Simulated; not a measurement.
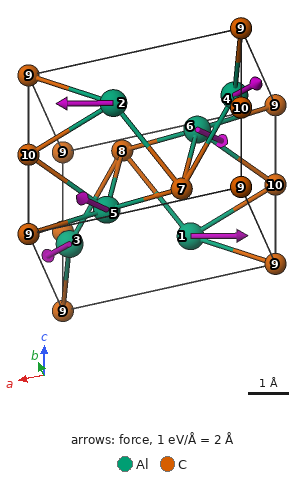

Starting geometry of a crystal of Al3C2 (a generated structure, set up in P6_3/m) (coarse preliminary run) with the computed forces as purple arrows. A ball-and-stick model of the cell of the calculation, seen from a free direction.

All numbers below come from DFT PBE, scalar-relativistic, plane waves, PAW. Settings: plane-wave cutoff 420 eV; k-point mesh 3 × 3 × 4; occupations gaussian; smearing width 0.1 eV; no spin polarisation; cell and atoms relaxed; force threshold 0.04 eV/Å; at most 70 steps.

What follows when this structure is relaxed?

It isn't relaxed: the largest force vector, on Al atoms, is 0.74 eV/Å. The atoms end up moving mostly along the starting forces (cosine between the two patterns 0.99). The largest moves relative to the cell, 0.28 Å, are those of Al1, Al2, Al3, Al4, Al5 and Al6. Al5 goes along [1 3 0]. C stays in place. The drawn cell changes as follows: a = b 6.802 → 5.178 Å (−23.9 %), c 4.215 → 5.334 Å (+26.6 %); the volume changes by −26.7 %. Among the contacts that change: Al1–C7 2.655 → 1.951 Å, C9–C10 2.107 → 2.667 Å, Al1–C10 2.622 → 2.079 Å, Al1–C8 2.784 → 3.139 Å. The space group stays P6_3/m (No. 176). The energy falls by 1080 meV per atom in 16 accepted moves (18 points after the start). Largest force component: 0.74 eV/Å at the start, 0.0094 eV/Å at the end. The pressure goes from −21.58 to −0.06 GPa. The SCF was repeated twice at an unchanged geometry on a basis and grid sized afresh for the cell, which shifted the energy by 13.0 meV per atom at most. Cost: 63 s on 1 thread of Intel(R) Xeon(R) Processor @ 2.70GHz, with other jobs on the host, peak memory 0.43 GiB.

Limits of the set-up: the k-point mesh may be coarse for a cell with partly filled bands.
